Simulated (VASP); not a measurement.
# Zr on the Cu site in a supercell of Cu, part 4 of 4

Wanted: what Zr on the Cu site costs in Cu and how the lattice relaxes round it.

VASP 6.6.1, plane waves and PAW; the level of theory is named at each step.

So far. Step 4 (Reference Zr): The run ended after 9 ionic steps, 0.023 eV below its first step, once forces and stress met EDIFFG = -0.02. Step 4 (Reference Zr): Energy at zero smearing: -18.15583 eV.

### 5. Relaxing the defect

This step: PBEsol; plane waves and PAW (Zr_sv, Cu) (VASP 6.6.1).

System of this step: ZrCu31. The cell holds 32 atoms: 1 Zr and 31 Cu. Its edges and angles: a = 7.127 Å, b = 7.127 Å, c = 7.127 Å, α = 90.0°, β = 90.0°, γ = 90.0°. It derives from Cu. Nearest the centre at fractional (0.500, 0.000, 0.000): Zr1 at 0.00 Å, Cu2 at 2.52 Å, Cu3 at 2.52 Å, Cu5 at 2.52 Å, Cu8 at 2.52 Å, Cu7 at 2.52 Å, Cu13 at 2.52 Å, Cu9 at 2.52 Å.

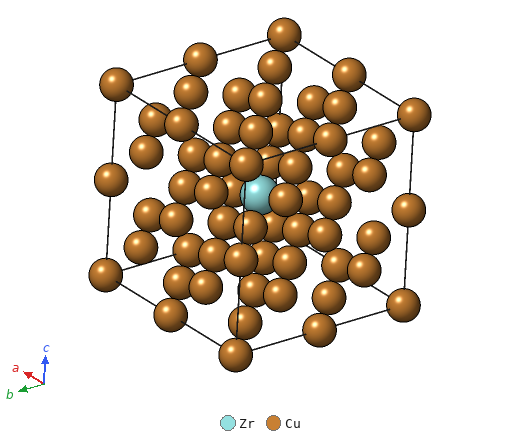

The cell of this step (zirconium light teal, copper orange). Some periodic images of atoms are drawn too.

The host is treated as a metal, since its gap is under 0.3 eV or closed. The run keeps 48 symmetry operations, which cuts the number of k-points but bars distortions that break them. The atoms relax at the host's fixed cell.

Input file INCAR:

```
SYSTEM = ZrCu31
PREC = Normal
ENCUT = 300
EDIFF = 1E-05
NELM = 120
ISMEAR = 1
SIGMA = 0.2
LREAL = Auto
ALGO = Fast
GGA = PS
NBANDS = 204
LASPH = .TRUE.
LORBIT = 11
LWAVE = .FALSE.
LCHARG = .TRUE.
KPAR = 4
IBRION = 2
NSW = 50
ISIF = 2
EDIFFG = -0.03
POTIM = 0.4
MAXMIX = 40
ISYM = 2
```

Input file POSCAR:

```
ZrCu31
1.0
    7.1271071780      0.0000000000      0.0000000000
    0.0000000000      7.1271071780      0.0000000000
    0.0000000000      0.0000000000      7.1271071780
Zr Cu
1 31
Direct
    0.5000000000      0.0000000000      0.0000000000
    0.7500000000      0.2500000000      0.0000000000
    0.7500000000      0.0000000000      0.2500000000
    0.0000000000      0.0000000000      0.0000000000
    0.2500000000      0.2500000000      0.0000000000
    0.5000000000      0.5000000000      0.0000000000
    0.7500000000      0.7500000000      0.0000000000
    0.2500000000      0.0000000000      0.2500000000
    0.5000000000      0.2500000000      0.2500000000
    0.7500000000      0.5000000000      0.2500000000
    0.5000000000      0.0000000000      0.5000000000
    0.7500000000      0.2500000000      0.5000000000
    0.7500000000      0.0000000000      0.7500000000
    0.0000000000      0.5000000000      0.0000000000
    0.2500000000      0.7500000000      0.0000000000
    0.0000000000      0.2500000000      0.2500000000
    0.2500000000      0.5000000000      0.2500000000
    0.5000000000      0.7500000000      0.2500000000
    0.0000000000      0.0000000000      0.5000000000
    0.2500000000      0.2500000000      0.5000000000
    0.5000000000      0.5000000000      0.5000000000
    0.7500000000      0.7500000000      0.5000000000
    0.2500000000      0.0000000000      0.7500000000
    0.5000000000      0.2500000000      0.7500000000
    0.7500000000      0.5000000000      0.7500000000
    0.0000000000      0.7500000000      0.2500000000
    0.0000000000      0.5000000000      0.5000000000
    0.2500000000      0.7500000000      0.5000000000
    0.0000000000      0.2500000000      0.7500000000
    0.2500000000      0.5000000000      0.7500000000
    0.5000000000      0.7500000000      0.7500000000
    0.0000000000      0.7500000000      0.7500000000
```

Input file KPOINTS:

```
Automatic mesh
0
Monkhorst-Pack
5 5 5
0 0 0
```

The projector-augmented-wave data sets are Zr_sv and Cu (PBE family, release 64).

Started as:

```bash
$ mpirun -np 4 vasp_std
```

Log:

```text
[banner, memory and clock lines left out]
running    4 mpi-ranks, on    1 nodes
 distrk:  each k-point on    1 cores,    4 groups
 distr:  one band on    1 cores,    1 groups

 POSCAR found type information on POSCAR ZrCu
 POSCAR found :  2 types and      32 ions
 [... a notice as in an earlier step ...]

 LDA part: xc-table for (Slater+PW92), standard interpolation
 POSCAR, INCAR and KPOINTS ok, starting setup
 FFT: planning ... GRIDC
 FFT: planning ... GRID_SOFT
 FFT: planning ... GRID
 WAVECAR not read
 entering main loop
       N       E                     dE             d eps       ncg     rms          rms(c)
DAV:   1     0.333742101832E+04    0.33374E+04   -0.96868E+04  4080   0.200E+03
DAV:   2     0.433755445529E+03   -0.29037E+04   -0.28231E+04  4160   0.515E+02
DAV:   3    -0.131089434653E+03   -0.56484E+03   -0.52195E+03  4080   0.255E+02
DAV:   4    -0.175874604020E+03   -0.44785E+02   -0.42526E+02  5272   0.925E+01
DAV:   5    -0.178819471012E+03   -0.29449E+01   -0.29017E+01  6800   0.189E+01    0.553E+01
RMM:   6    -0.157811996120E+03    0.21007E+02   -0.42406E+02  4152   0.118E+02    0.274E+01
RMM:   7    -0.141473827017E+03    0.16338E+02   -0.93726E+01  4154   0.596E+01    0.101E+01
RMM:   8    -0.141647645404E+03   -0.17382E+00   -0.59403E+00  4680   0.777E+00    0.349E+00
RMM:   9    -0.141625105009E+03    0.22540E-01   -0.20619E+00  4230   0.680E+00    0.216E+00
RMM:  10    -0.141603733332E+03    0.21372E-01   -0.66978E-01  4692   0.344E+00    0.687E-01
RMM:  11    -0.141613647615E+03   -0.99143E-02   -0.21715E-01  6322   0.131E+00    0.626E-01
RMM:  12    -0.141614276047E+03   -0.62843E-03   -0.39477E-02  4959   0.843E-01    0.463E-01
RMM:  13    -0.141613710911E+03    0.56514E-03   -0.24098E-02  5897   0.539E-01    0.473E-01
RMM:  14    -0.141613458915E+03    0.25200E-03   -0.11008E-02  5553   0.392E-01    0.148E-01
RMM:  15    -0.141613978840E+03   -0.51993E-03   -0.59360E-03  7137   0.151E-01    0.117E-01
RMM:  16    -0.141614041534E+03   -0.62694E-04   -0.19233E-03  6937   0.811E-02    0.123E-01
RMM:  17    -0.141613951634E+03    0.89900E-04   -0.84085E-04  5753   0.101E-01    0.283E-02
WARNING in EDDRMM: call to ZHEGV failed, returncode =   8  4     24
RMM:  18    -0.141613981836E+03   -0.30202E-04   -0.44676E-04  6301   0.369E-02    0.802E-03
WARNING in EDDRMM: call to ZHEGV failed, returncode =   8  4     27
RMM:  19    -0.141613997011E+03   -0.15175E-04   -0.18010E-04  5077   0.250E-02    0.108E-02
RMM:  20    -0.141614002594E+03   -0.55828E-05   -0.69899E-05  4215   0.187E-02
   1 F= -.14161400E+03 E0= -.14161980E+03  d E =-.141614E+03
 curvature:   0.00 expect dE= 0.000E+00 dE for cont linesearch  0.000E+00
 trial: gam= 0.00000 g(F)=  0.453E+00 g(S)=  0.000E+00 ort = 0.000E+00 (trialstep = 0.100E+01)
 search vector abs. value=  0.453E+00
 bond charge predicted
       N       E                     dE             d eps       ncg     rms          rms(c)
DAV:   1    -0.141787959252E+03   -0.17396E+00   -0.10089E+02  4360   0.245E+01    0.299E+00
RMM:   2    -0.141912649041E+03   -0.12469E+00   -0.14836E+00  4228   0.595E+00    0.179E+00
RMM:   3    -0.141940943258E+03   -0.28294E-01   -0.67891E-01  4277   0.401E+00    0.101E+00
RMM:   4    -0.141962101835E+03   -0.21159E-01   -0.32754E-01  5641   0.194E+00    0.109E+00
RMM:   5    -0.141962902686E+03   -0.80085E-03   -0.18127E-02  5202   0.363E-01    0.996E-01
RMM:   6    -0.141965264931E+03   -0.23622E-02   -0.72818E-03  4413   0.421E-01    0.930E-01
RMM:   7    -0.141970173008E+03   -0.49081E-02   -0.11744E-02  4703   0.511E-01    0.134E+00
RMM:   8    -0.141973134808E+03   -0.29618E-02   -0.45421E-03  5319   0.179E-01    0.145E+00
RMM:   9    -0.141953717728E+03    0.19417E-01   -0.58597E-02  6876   0.799E-01    0.261E-01
RMM:  10    -0.141955550041E+03   -0.18323E-02   -0.57952E-03  5993   0.237E-01    0.421E-01
RMM:  11    -0.141953797542E+03    0.17525E-02   -0.75469E-03  5906   0.263E-01    0.134E-01
RMM:  12    -0.141953752066E+03    0.45477E-04   -0.28338E-04  4878   0.485E-02    0.100E-01
RMM:  13    -0.141953651025E+03    0.10104E-03   -0.14176E-04  4219   0.421E-02    0.457E-02
RMM:  14    -0.141953653513E+03   -0.24880E-05   -0.82446E-05  3771   0.251E-02
   2 F= -.14195365E+03 E0= -.14195895E+03  d E =-.339651E+00
[...]
3 F= -.14207062E+03 E0= -.14207515E+03  d E =-.456620E+00
[...]
4 F= -.14207083E+03 E0= -.14207534E+03  d E =-.456832E+00
[...]
5 F= -.14208184E+03 E0= -.14208623E+03  d E =-.110004E-01
 trial-energy change:   -0.011000  1 .order   -0.010930   -0.014483   -0.007377
 step:   2.3365(harm=  2.4659)  dis= 0.01040  next Energy=  -142.085326 (dE=-0.145E-01)
 bond charge predicted
       N       E                     dE             d eps       ncg     rms          rms(c)
DAV:   1    -0.142079810106E+03    0.20296E-02   -0.34826E+00  4248   0.447E+00    0.138E-01
RMM:   2    -0.142083645170E+03   -0.38351E-02   -0.40385E-02  4170   0.109E+00    0.110E-01
RMM:   3    -0.142085202881E+03   -0.15577E-02   -0.16393E-02  4437   0.446E-01    0.817E-02
RMM:   4    -0.142085607765E+03   -0.40488E-03   -0.38392E-03  5661   0.223E-01    0.105E-01
RMM:   5    -0.142085511309E+03    0.96456E-04   -0.27988E-04  4751   0.540E-02    0.444E-02
RMM:   6    -0.142085500482E+03    0.10827E-04   -0.95192E-05  3589   0.259E-02    0.265E-02
RMM:   7    -0.142085493251E+03    0.72318E-05   -0.23129E-05  2442   0.200E-02
   6 F= -.14208549E+03 E0= -.14208980E+03  d E =-.146583E-01
 curvature:  -1.26 expect dE=-0.795E-05 dE for cont linesearch -0.226E-05
 trial: gam=-0.01546 g(F)=  0.629E-05 g(S)=  0.000E+00 ort = 0.149E-03 (trialstep = 0.144E+01)
 search vector abs. value=  0.465E-05
 reached required accuracy - stopping structural energy minimisation
```

It took 6.7 min on 4 MPI ranks of Intel Xeon Platinum 8259CL at 2.50GHz (Skylake/Cascade Lake), shared host; peak memory 1.4 GiB; 27 min of CPU time.

OUTCAR, selected parts (step 5):

```text
   NELECT =     353.0000    total number of electrons

 E-fermi :   8.4611

 k-point     1 :       0.0000    0.0000    0.0000
  band No.  band energies     occupation
    ...
    178       7.9855      2.00393
    179       8.1612      2.05531
    180       8.1612      2.05531
    181       8.1612      2.05531
    182       8.4502      1.09231
    183       9.9166     -0.00000
    184       9.9166     -0.00000
    185       9.9166     -0.00000
    186      10.0870     -0.00000
    187      10.0870     -0.00000
    ...

  Total        6.6627642      6.6627642      6.6627642      0.0000000      0.0000000      0.0000000
  in kB       29.4866312     29.4866312     29.4866312      0.0000000      0.0000000      0.0000000
  external PRESSURE =      29.4866312 kB  Pullay stress =       0.0000000 kB

 POSITION                                       TOTAL-FORCE (eV/Angst)
 -----------------------------------------------------------------------------------
      3.56355      0.00000      0.00000         0.000000      0.000000     -0.000000
      5.40134      1.83779      0.00000        -0.002085     -0.002085     -0.000000
      5.40134      0.00000      1.83779        -0.002085      0.000000     -0.002085
      7.12711      0.00000      0.00000         0.000000      0.000000     -0.000000
      1.72577      1.83779      0.00000         0.002085     -0.002085     -0.000000
      3.56355      3.56355      0.00000         0.000000      0.000000     -0.000000
      5.40134      5.28932      0.00000        -0.002085      0.002085     -0.000000
      1.72577      0.00000      1.83779         0.002085      0.000000     -0.002085
      3.56355      1.83779      1.83779         0.000000     -0.002085     -0.002085
      5.36019      3.56355      1.79663         0.001564      0.000000      0.001564
      3.56355      0.00000      3.56355         0.000000      0.000000     -0.000000
      5.36019      1.79663      3.56355         0.001564      0.001564     -0.000000
      5.40134      0.00000      5.28932        -0.002085      0.000000      0.002085
      7.12711      3.56355      0.00000         0.000000      0.000000     -0.000000
      1.72577      5.28932      0.00000         0.002085      0.002085     -0.000000
      7.12711      1.79663      1.79663         0.000000      0.001564      0.001564
      1.76692      3.56355      1.79663        -0.001564      0.000000      0.001564
      3.56355      5.28932      1.83779         0.000000      0.002085     -0.002085
      7.12711      0.00000      3.56355         0.000000      0.000000     -0.000000
      1.76692      1.79663      3.56355        -0.001564      0.001564     -0.000000
      3.56355      3.56355      3.56355         0.000000      0.000000     -0.000000
      5.36019      5.33047      3.56355         0.001564     -0.001564     -0.000000
      1.72577      0.00000      5.28932         0.002085      0.000000      0.002085
      3.56355      1.83779      5.28932         0.000000     -0.002085      0.002085
[...]
-----------------------------------------------------------------------------------
    total drift:                                0.000000      0.000000      0.000000

  FREE ENERGIE OF THE ION-ELECTRON SYSTEM (eV)
  ---------------------------------------------------
  free  energy   TOTEN  =      -142.0854932505 eV

  energy  without entropy=     -142.0984159467  energy(sigma->0) =     -142.08980082

[... 8 parts as in an earlier step ...]

[... 10 further parts left out ...]
```

Step by step:

```csv
step,energy less that of the first step (eV),largest force (eV/Å)
1,0.0000,0.9861
2,-0.3397,0.4855
3,-0.4566,0.1583
4,-0.4568,0.1603
5,-0.4678,0.0818
6,-0.4715,0.0029
```

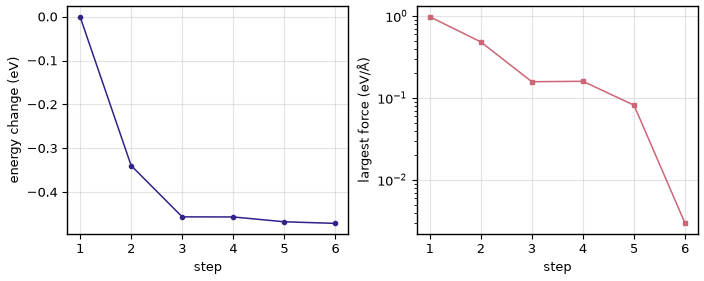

Energy and largest force along the relaxation.

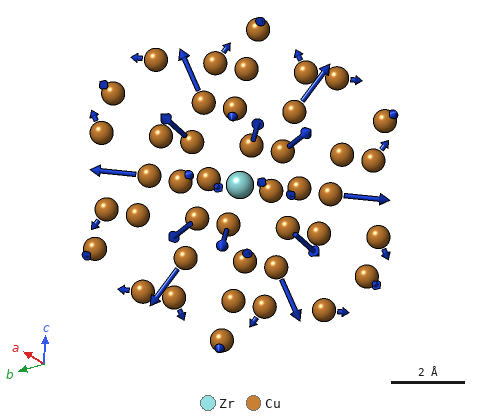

Displacements in the relaxation near the centre, exaggerated; the longest in the cell stands for 0.08 Å.

The atoms that moved most (Å):

| atom | dx | dy | dz | length |
| --- | --- | --- | --- | --- |
| Cu2 | 0.056 | 0.056 | 0.000 | 0.079 |
| Cu3 | 0.056 | 0.000 | 0.056 | 0.079 |
| Cu7 | 0.056 | -0.056 | 0.000 | 0.079 |
| Cu9 | 0.000 | 0.056 | 0.056 | 0.079 |
| Cu13 | 0.056 | 0.000 | -0.056 | 0.079 |
| Cu31 | 0.000 | -0.056 | -0.056 | 0.079 |
| Cu24 | 0.000 | 0.056 | -0.056 | 0.079 |
| Cu18 | 0.000 | -0.056 | 0.056 | 0.079 |

Final coordinates:

```xyz
32
Lattice="7.1271 0.0000 0.0000 0.0000 7.1271 0.0000 0.0000 0.0000 7.1271" Properties=species:S:1:pos:R:3 pbc="T T T"
Zr    3.5636    0.0000    0.0000
Cu    5.4013    1.8378    0.0000
Cu    5.4013    0.0000    1.8378
Cu    0.0000    0.0000    0.0000
Cu    1.7258    1.8378    0.0000
Cu    3.5636    3.5636    0.0000
Cu    5.4013    5.2893    0.0000
Cu    1.7258    0.0000    1.8378
Cu    3.5636    1.8378    1.8378
Cu    5.3602    3.5636    1.7966
Cu    3.5636    0.0000    3.5636
Cu    5.3602    1.7966    3.5636
Cu    5.4013    0.0000    5.2893
Cu    0.0000    3.5636    0.0000
Cu    1.7258    5.2893    0.0000
Cu    0.0000    1.7966    1.7966
Cu    1.7669    3.5636    1.7966
Cu    3.5636    5.2893    1.8378
Cu    0.0000    0.0000    3.5636
Cu    1.7669    1.7966    3.5636
Cu    3.5636    3.5636    3.5636
Cu    5.3602    5.3305    3.5636
Cu    1.7258    0.0000    5.2893
Cu    3.5636    1.8378    5.2893
Cu    5.3602    3.5636    5.3305
Cu    0.0000    5.3305    1.7966
Cu    0.0000    3.5636    3.5636
Cu    1.7669    5.3305    3.5636
Cu    0.0000    1.7966    5.3305
Cu    1.7669    3.5636    5.3305
Cu    3.5636    5.2893    5.2893
Cu    0.0000    5.3305    5.3305
```

Numbers from this step:

- electronic cycles: 65
- electrons: 353
- free energy (TOTEN): -142.0855 eV
- energy at zero smearing: -142.0898 eV
- Fermi energy: 8.461 eV

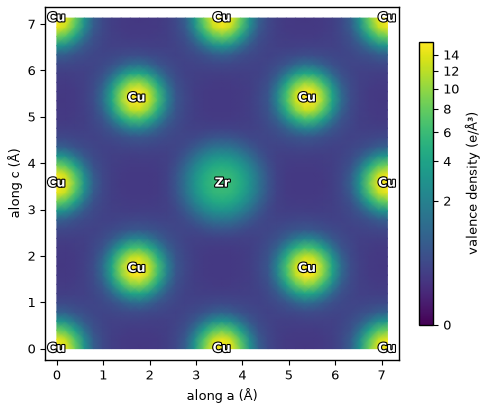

Valence density in the ac plane at fractional y = 0.000, through the centre, with atoms of Zr and Cu within 0.45 Å of it. It is the smooth field of the valence electrons, not physical close to the nuclei. The colour scale is stretched toward low values.

The run ended after 6 ionic steps, 0.471 eV below its first step, once the forces on the free atoms met EDIFFG = -0.03.

The 12 first neighbours (Cu) lie 2.52 Å from the site in the perfect crystal and 2.60 Å on average after the relaxation (+3.1 %).

### 6. Putting the energies together

This step: point defect, PBEsol; plane waves and PAW (VASP 6.6.1).

This step runs nothing: it gathers the runs above.

Numbers from this step:

| Item | Value |
| --- | --- |
| formation energy of the neutral defect | 0.5450 eV |

Formation energy:

```csv
formation energy (eV),largest move (Å)
0.545,0.07921
```

The formation energy is the energy of the relaxed defect cell less that of the perfect cell, with each removed atom booked to its reference and each added atom taken from it.

References, in eV an atom: Zr -9.078 (crystal P6_3/mmc) and Cu -4.308 (the host). They were run at the supercell's cutoff and functional, without U, and count both elements from their own phases.

### 7. Summary of results

- formation energy at charge 0: 0.545 eV

**Reading.** Zr on the Cu site costs 0.54 eV, with every exchanged atom at the energy of its element. The 12 first neighbours (Cu) lie 2.52 Å from the site in the perfect crystal and 2.60 Å on average after the relaxation (+3.1 %). With metallic smearing the value can move by tenths of an eV with the k mesh. The supercell of 32 atoms is small, so interactions between images remain.

[Lines on the potential files, build, host, timing and source positions are cut from VASP's logs without a mark.]

[Logs are printed without paths, hosts, clocks, repeated set-up lines and the standing remarks that a program may print on its own settings, such as how far it seeks lower states.]

[Hosts, paths, dates, database ids (printed as entryN), source tags and the programs' standing remarks are cut or masked in the printed files.]

[Runs that stopped without an error message from VASP are left out.]

[In band tables of VASP the shares of atoms and orbitals are scaled to a sum of 1 inside the atoms' spheres.]
